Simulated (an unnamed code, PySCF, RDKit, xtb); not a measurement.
# C4H7Cl: from the formula to a structure, part 3 of 3

Given the formula C4H7Cl and nothing else, which arrangement of the atoms is the most stable in the gas at 298.15 K, and what are its properties?

xtb, the unnamed code and PySCF; isolated molecules. The steps go on from the part before.

### 14 Frequencies after a tight-binding relaxation (GFN2-xTB)

File start.xyz:

```xyz
12
c485a
C     -0.622234     1.611957    -0.442880
C     -0.163702     0.272442     0.015509
C      0.238015    -0.755224    -0.740109
C      0.691520    -2.085199    -0.242335
Cl     0.270613    -0.626707    -2.484989
H     -0.595874     1.692384    -1.537475
H      0.010123     2.409728    -0.019345
H     -1.652133     1.812095    -0.103658
H     -0.147718     0.090983     1.096537
H      0.654083    -2.118689     0.855527
H      0.055688    -2.890362    -0.643449
H      1.722893    -2.293631    -0.568367
```

Run with:

```sh
xtb start.xyz --gfn 2 --ohess tight
```

Log (excerpt; [...] marks lines left out):

```text
[...]
         ::                     SUMMARY                     ::
         :::::::::::::::::::::::::::::::::::::::::::::::::::::
         :: total energy             -16.665509006725 Eh    ::
         :: gradient norm              0.000128687191 Eh/a0 ::
         :: HOMO-LUMO gap              4.783479075074 eV    ::
         ::.................................................::
         :: SCC energy               -16.877137157129 Eh    ::
         :: -> isotropic ES            0.006825372443 Eh    ::
         :: -> anisotropic ES          0.001214536102 Eh    ::
         :: -> anisotropic XC          0.008431239908 Eh    ::
         :: -> dispersion             -0.006831872719 Eh    ::
         :: repulsion energy           0.211628150404 Eh    ::
         :: add. restraining           0.000000000000 Eh    ::
         :: total charge               0.000000000000 e     ::
         :::::::::::::::::::::::::::::::::::::::::::::::::::::
[...]
          | TOTAL ENERGY              -16.665509006746 Eh   |
          | TOTAL ENTHALPY            -16.560970443965 Eh   |
          | TOTAL FREE ENERGY         -16.599008053096 Eh   |
          | GRADIENT NORM               0.000130030317 Eh/α |
[...]
```

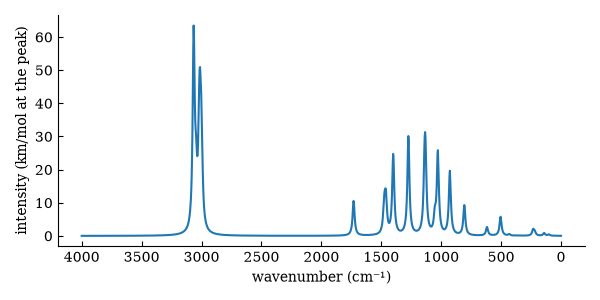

Harmonic infrared spectrum, unscaled, lines broadened by 10 cm⁻¹.

### 15 Electronic excitations (TD-PBE0/def2-SVPD)

An in-house driver calls PySCF's response routines at TD-PBE0/def2-SVPD; it has no typed input.

Log:

```text
coarse grid: 10312 points
cycle   1  E = -616.1419309391  dE =  3.592e-01  |g| = 3.280e-01  |ddm| = 5.686e+00
cycle   2  E = -616.1333408316  dE =  8.590e-03  |g| = 3.893e-01  |ddm| = 1.115e+00
cycle   3  E = -616.1695833214  dE = -3.624e-02  |g| = 8.987e-02  |ddm| = 6.509e-01
cycle   4  E = -616.1716436598  dE = -2.060e-03  |g| = 2.332e-02  |ddm| = 1.992e-01
cycle   5  E = -616.1717768176  dE = -1.332e-04  |g| = 5.193e-03  |ddm| = 6.974e-02
cycle   6  E = -616.1717839170  dE = -7.099e-06  |g| = 1.240e-03  |ddm| = 1.413e-02
final grid: 94184 points
cycle   7  E = -616.2400740102  dE = -2.153e-05  |g| = 6.950e-03  |ddm| = 1.270e-01
cycle   8  E = -616.2400680872  dE =  5.923e-06  |g| = 8.350e-03  |ddm| = 3.889e-02
cycle   9  E = -616.2400871435  dE = -1.906e-05  |g| = 9.333e-04  |ddm| = 2.203e-02
cycle  10  E = -616.2400873563  dE = -2.128e-07  |g| = 1.966e-04  |ddm| = 2.701e-03
cycle  11  E = -616.2400873641  dE = -7.767e-09  |g| = 9.202e-05  |ddm| = 4.828e-04
cycle  12  E = -616.2400873663  dE = -2.229e-09  |g| = 2.216e-05  |ddm| = 1.992e-04
cycle  13  E = -616.2400873664  dE = -1.198e-10  |g| = 3.254e-06  |ddm| = 4.585e-05
converged SCF energy = -616.2400873664

Static polarisability (au): isotropic 65.770, principal 48.407 66.672 82.230

Singlet excitations
state   eV       nm        f      main configurations
  1   6.1969    200.1   0.00023   H->L+1 0.89
  2   6.7183    184.5   0.37920   H->L 0.94
  3   6.7354    184.1   0.00170   H->L+2 0.81, H->L+1 0.10
  4   7.2893    170.1   0.00179   H->L+3 0.89, H->L+2 0.09
  5   7.4061    167.4   0.00005   H-1->L 0.99
  6   7.5637    163.9   0.01950   H->L+4 0.97
  7   7.9241    156.5   0.01811   H-1->L+1 0.75, H-1->L+2 0.20
  8   8.2580    150.1   0.01415   H->L+5 0.97

Triplet excitations (Tamm-Dancoff, eV): 4.1083 5.8098 6.5752
```

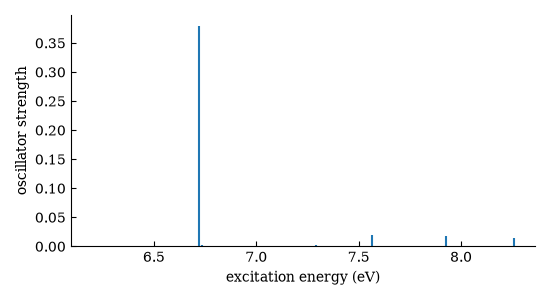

Vertical excitations as sticks.

The roots found:

```csv
excited state,energy (eV),strength
1,6.197,0.0002
2,6.718,0.3792
3,6.735,0.0017
4,7.289,0.0018
5,7.406,0.0001
6,7.564,0.0195
7,7.924,0.0181
8,8.258,0.0141
```

### 16 NMR shieldings (GIAO PBE0/pcSseg-1)

An in-house driver calls PySCF's response routines at GIAO PBE0/pcSseg-1; it has no typed input.

Log:

```text
coarse grid: 10312 points
cycle   1  E = -616.3805145060  dE =  4.046e-01  |g| = 3.455e-01  |ddm| = 3.041e+00
cycle   2  E = -616.3712991690  dE =  9.215e-03  |g| = 4.094e-01  |ddm| = 5.933e-01
cycle   3  E = -616.4101074058  dE = -3.881e-02  |g| = 9.381e-02  |ddm| = 3.454e-01
cycle   4  E = -616.4122901099  dE = -2.183e-03  |g| = 2.512e-02  |ddm| = 1.044e-01
cycle   5  E = -616.4124374556  dE = -1.473e-04  |g| = 5.276e-03  |ddm| = 2.532e-02
cycle   6  E = -616.4124442125  dE = -6.757e-06  |g| = 1.392e-03  |ddm| = 7.797e-03
final grid: 94184 points
cycle   7  E = -616.4411403827  dE = -2.373e-05  |g| = 7.344e-03  |ddm| = 2.302e-02
cycle   8  E = -616.4411350571  dE =  5.326e-06  |g| = 8.489e-03  |ddm| = 1.528e-02
cycle   9  E = -616.4411540562  dE = -1.900e-05  |g| = 1.015e-03  |ddm| = 9.425e-03
cycle  10  E = -616.4411542525  dE = -1.963e-07  |g| = 3.067e-04  |ddm| = 1.263e-03
cycle  11  E = -616.4411542732  dE = -2.069e-08  |g| = 9.283e-05  |ddm| = 2.837e-04
cycle  12  E = -616.4411542754  dE = -2.166e-09  |g| = 2.341e-05  |ddm| = 1.113e-04
cycle  13  E = -616.4411542755  dE = -1.315e-10  |g| = 4.197e-06  |ddm| = 2.091e-05
converged SCF energy = -616.4411542755

GIAO shielding tensors (ppm)
atom      isotropic    diamagn.    paramagn.     s11        s22        s33       span
  0 C      167.694     246.255     -78.561    153.239    166.538    183.306     30.067
  1 C       55.963     255.131    -199.168    -51.004     77.646    141.247    192.250
  2 C       41.167     257.070    -215.903    -58.448     81.040    100.909    159.357
  3 C      155.788     245.954     -90.166    134.359    146.154    186.851     52.491
  4 Cl     728.756    1147.574    -418.818    501.338    734.953    949.977    448.639
  5 H       28.883      29.082      -0.200     23.815     30.989     31.843      8.028
  6 H       29.652      28.171       1.481     25.489     26.950     36.518     11.029
  7 H       29.649      28.045       1.604     25.489     26.942     36.517     11.028
  8 H       25.690      33.072      -7.382     23.009     24.834     29.227      6.219
  9 H       29.418      29.733      -0.315     25.196     28.041     35.016      9.820
 10 H       29.178      27.789       1.389     25.346     27.478     34.711      9.364
 11 H       29.178      27.884       1.294     25.348     27.478     34.708      9.361
```

Isotropic shieldings, averaged over atoms that the bond graph makes equivalent (absolute, not shifts):

```csv
atoms,shielding (ppm)
C1,167.7
C2,56.0
C3,41.2
C4,155.8
Cl5,728.8
"H6, H7, H8",29.39
H9,25.69
"H10, H11, H12",29.26
```

### 17 The cation at the same geometry (PBE0/def2-TZVPD)

File input.yaml:

```yaml
crystal:
  periodic: [false, false, false]
  atoms:
    - symbol: C
      position_ang: [-0.622234, 1.611957, -0.442880]
    - symbol: C
      position_ang: [-0.163702, 0.272442, 0.015509]
    - symbol: C
      position_ang: [0.238015, -0.755224, -0.740109]
    - symbol: C
      position_ang: [0.691520, -2.085199, -0.242335]
    - symbol: Cl
      position_ang: [0.270613, -0.626707, -2.484989]
    - symbol: H
      position_ang: [-0.595874, 1.692384, -1.537475]
    - symbol: H
      position_ang: [0.010123, 2.409728, -0.019345]
    - symbol: H
      position_ang: [-1.652133, 1.812095, -0.103658]
    - symbol: H
      position_ang: [-0.147718, 0.090983, 1.096537]
    - symbol: H
      position_ang: [0.654083, -2.118689, 0.855527]
    - symbol: H
      position_ang: [0.055688, -2.890362, -0.643449]
    - symbol: H
      position_ang: [1.722893, -2.293631, -0.568367]
basis:
  gaussian:
    orbitals: def2-TZVPD
magnetization:
  spin_polarized: true
  initial_magnetization: 1
total_charge: 1
hamiltonian:
  xc: pbe0
```

Run with:

```sh
dft run input.yaml --threads 2 --pin off --max-ram 4350MiB --events-out events.jsonl --progress --plain --runs-dir runs
```

Log (excerpt; [...] marks lines left out):

```text
Warning: RAYON_NUM_THREADS=2 ignored (pool sized by the plan → 2); use --threads N
[... 2 set-up lines as earlier in the session ...]
[...]
1361 factors; their error is unknown
[...]
mean field -16768.31096093 eV, -616.2240618446 hartree, gradient 5.5e-5 eV, S^2 0.753583; 0 other end points of the search recorded, 0 dependent functions left out
reference -16768.31100039 eV, -616.2240632951 hartree; 24, 23 occupied and 233, 234 virtual orbitals, 1361 factors
Total energy: -16768.31100039 eV, -616.2240632951 hartree
```

Run time: 23 s. Hardware: 2 threads of Intel Xeon at 2.50GHz (Skylake/Cascade Lake), shared host; peak memory 0.87 GiB.

Difference from the parent: 8.92 eV.

### 18 The anion at the same geometry (PBE0/def2-TZVPD)

File input.yaml:

```yaml
basis:
  gaussian:
    orbitals: def2-TZVPD
crystal:
  periodic: [false, false, false]
  atoms:
    - {symbol: C, position_ang: [-0.622234, 1.611957, -0.442880]}
    - {symbol: C, position_ang: [-0.163702, 0.272442, 0.015509]}
    - {symbol: C, position_ang: [0.238015, -0.755224, -0.740109]}
    - {symbol: C, position_ang: [0.691520, -2.085199, -0.242335]}
    - {symbol: Cl, position_ang: [0.270613, -0.626707, -2.484989]}
    - {symbol: H, position_ang: [-0.595874, 1.692384, -1.537475]}
    - {symbol: H, position_ang: [0.010123, 2.409728, -0.019345]}
    - {symbol: H, position_ang: [-1.652133, 1.812095, -0.103658]}
    - {symbol: H, position_ang: [-0.147718, 0.090983, 1.096537]}
    - {symbol: H, position_ang: [0.654083, -2.118689, 0.855527]}
    - {symbol: H, position_ang: [0.055688, -2.890362, -0.643449]}
    - {symbol: H, position_ang: [1.722893, -2.293631, -0.568367]}
total_charge: -1
magnetization:
  spin_polarized: true
  initial_magnetization: 1
hamiltonian:
  xc: pbe0
scf:
  lower_state_search: off
```

Run with:

```sh
dft run input.yaml --threads 2 --pin off --max-ram 4350MiB --events-out events.jsonl --progress --plain --runs-dir runs
```

Log (excerpt; [...] marks lines left out):

```text
Warning: RAYON_NUM_THREADS=2 ignored (pool sized by the plan → 2); use --threads N
[... 2 set-up lines as earlier in the session ...]
[...]
1361 factors; their error is unknown
[...]
a density is far from that of the atoms, so the factors are made again for it
1816 factors; integrals over basis functions are off by at most 8.3e-4 eV
[...]
mean field -16776.14047268 eV, -616.5117910945 hartree, gradient 2.8e-6 eV, S^2 0.750196; 0 other end points of the search recorded, 0 dependent functions left out
reference -16776.14050921 eV, -616.5117924371 hartree; 25, 24 occupied and 232, 233 virtual orbitals, 1816 factors
Total energy: -16776.14050921 eV, -616.5117924371 hartree
Checks for a lower state left out: stability, starts, cluster_reference, orbital_swaps, neighbouring_geometries, increment
```

It took 49 s on 2 threads of Intel Xeon at 2.50GHz (Skylake/Cascade Lake), shared host; peak memory 0.87 GiB.

Parent less the species with the added electron: -1.09 eV. The extra electron isn't bound at this geometry, so the number measures the basis, not the molecule.

### 19 The triplet at the same geometry (PBE0/def2-TZVPD)

Edit input.yaml of step 18 so:

```diff
@@ -1,4 +1,3 @@
 basis:
-  gaussian:
-    orbitals: def2-TZVPD
+  gaussian: {orbitals: def2-TZVPD}
 crystal:
@@ -18,9 +17,3 @@
     - {symbol: H, position_ang: [1.722893, -2.293631, -0.568367]}
-total_charge: -1
-magnetization:
-  spin_polarized: true
-  initial_magnetization: 1
-hamiltonian:
-  xc: pbe0
-scf:
-  lower_state_search: off
+magnetization: {spin_polarized: true, initial_magnetization: 2}
+hamiltonian: {xc: {name: PBE0}}
```

Run with:

```sh
dft run input.yaml --threads 2 --pin off --max-ram 4350MiB --events-out events.jsonl --progress --plain --runs-dir runs
```

Log (excerpt; [...] marks lines left out):

```text
Warning: RAYON_NUM_THREADS=2 ignored (pool sized by the plan → 2); use --threads N
[... 2 set-up lines as earlier in the session ...]
[...]
1361 factors; their error is unknown
[...]
mean field -16773.19022638 eV, -616.4033715430 hartree, gradient 2.0e-5 eV, S^2 2.010097; 0 other end points of the search recorded, 0 dependent functions left out
reference -16773.19027609 eV, -616.4033733694 hartree; 25, 23 occupied and 232, 234 virtual orbitals, 1361 factors
Total energy: -16773.19027609 eV, -616.4033733694 hartree
```

Wall time 24 s (2 threads of Intel Xeon at 2.50GHz (Skylake/Cascade Lake), shared host); peak memory 0.88 GiB.

It lies 4.04 eV above the singlet.

### 20 Summary of results

The summary covers parts 1 to 3.

```
                                                       quantity                                                                     value
                                         lowest structure found                                                  C/C=C(/C)Cl, singlet, Cs
                                                  next finalist                              CC(C)=CCl, singlet, 0.9 kcal/mol higher in G
                      share at equilibrium, among the finalists                                                                    75.4 %
                                                         funnel  63 starts, 58 minima at GFN2-xTB, 18 screening runs, 6 relaxed, 4 ranked
harmonic wavenumbers, lowest and highest (PBE0-D3(BJ)/def2-SVP)                                                         122 and 3185 cm⁻¹
                            rotational constants, same geometry                                              0.1641, 0.1116, 0.06811 cm⁻¹
                                dipole moment (PBE0/def2-TZVPD)                                                                    1.66 D
                                  HOMO energy (PBE0/def2-TZVPD)                                                                  -6.92 eV
                                  LUMO energy (PBE0/def2-TZVPD)                                                                   0.17 eV
                                HOMO–LUMO gap (PBE0/def2-TZVPD)                                                                   7.09 eV
                          lowest excitation (TD-PBE0/def2-SVPD)                                                       6.20 eV (f = 0.000)
                   strongest of the states computed, same level                                                       6.72 eV (f = 0.379)
            lowest triplet excitation, same level, Tamm-Dancoff                                                                   4.11 eV
                                     vertical ionisation energy                                                                   8.92 eV
                                     vertical electron affinity                        -1.09 eV (unbound: the value depends on the basis)
                                  vertical triplet less singlet                                                                  +4.04 eV
```

What this shows: The search ends on `C/C=C(/C)Cl`. Its margin of 0.9 kcal/mol is inside the likely error of CCSD(T)/def2-SVP + MP2/def2-TZVPP - MP2/def2-SVP with harmonic terms (about 1.5 kcal/mol), so the order of the first two is not settled. r2SCAN-D4/def2-SVP, PBE0-D3(BJ)/def2-SVP, HF/def2-SVP and MP2/def2-SVP already put its bonding pattern lowest among the structures in one piece; GFN2-xTB and HF/STO-3G favour the singlet ClC1CCC1 (c295a, not a finalist). 10 minima inside the window were never screened. The search is not exhaustive (a finite list of starts, one conformer a finalist), so a lower isomer can't be ruled out. Patterns outside the rules of the enumeration were met only by chance. The lowest isomer need not be the one that is made and kept in a bottle, which depends on barriers.
